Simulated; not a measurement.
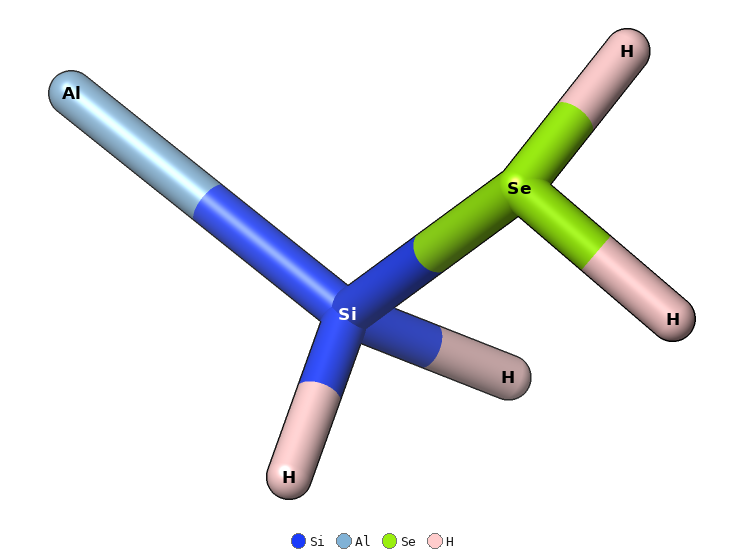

State: charge +1, singlet. The computed structure is the end point of a PBE0-D4/def2-TZVP optimisation. No frequency run is at hand to confirm it as a minimum. Level of theory: RKS PBE0-D4/def2-TZVPP.

What does the calculation give?

The species is AlH₄SeSi⁺.
- HOMO energy (Kohn–Sham orbital): −10.52 eV
- LUMO energy (Kohn–Sham orbital): −6.67 eV
- HOMO–LUMO gap: 3.85 eV
- dispersion correction: −14.8 kJ/mol

The PBE0-D4/def2-TZVPP run behind this (7 atoms in its input) took 3.4 s of wall time on 2 threads of Intel Xeon Platinum 8259CL. The host was shared, and the program was a development build.
